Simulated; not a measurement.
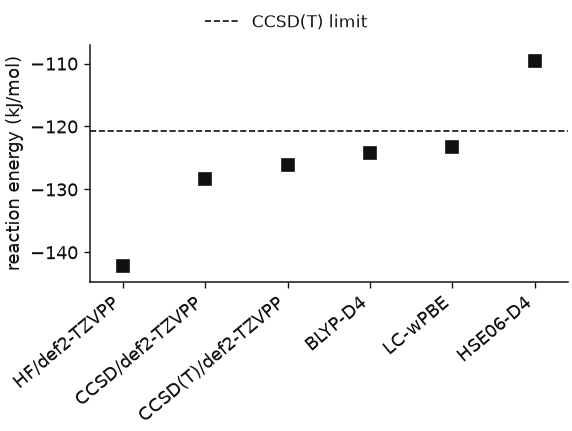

Electronic reaction energy of CH₇AlSn ([CH3][SnH2][AlH2]) + SiH₄O₂ (O[SiH2]O) → AlSiH₅O₂ (O[SiH2][O][AlH2]) + CH₆Sn ([CH3][SnH3]) (SMILES in brackets) at several levels (functionals in def2-TZVPP unless a basis is named), isolated molecules at PBE0-D4 triple-zeta geometries, minima by their frequencies, no zero-point or thermal terms. The line is frozen-core CCSD(T) at the basis limit (MP2 extrapolated from triple and quadruple zeta, plus CCSD(T) less MP2 in a smaller set). No dispersion term is added to LC-wPBE. The distance of CCSD/def2-TZVPP and CCSD(T)/def2-TZVPP to the limit includes basis error. Core potentials past Kr. The limit lies 5.4 kJ/mol from CCSD(T)/def2-TZVPP, so the line itself is uncertain by a part of that.

What do zero-point energy and temperature add?

Zero-point change −6.8 kJ/mol; at 298.15 K and 1 bar the CCSD(T) limit plus thermal terms gives an enthalpy of reaction of −128.1 and a free energy of −128.3 kJ/mol (harmonic PBE0-D4 modes, ideal gas).

What range do the values span, the line included?

From −142.2 kJ/mol (HF/def2-TZVPP) to −109.6 kJ/mol (HSE06-D4).

Known limits of this run: outer-core shells are correlated without core-valence functions, which makes the correlated values less sure; spin-orbit coupling is left out, and with Sn it can shift these values; one conformer of each flexible molecule.
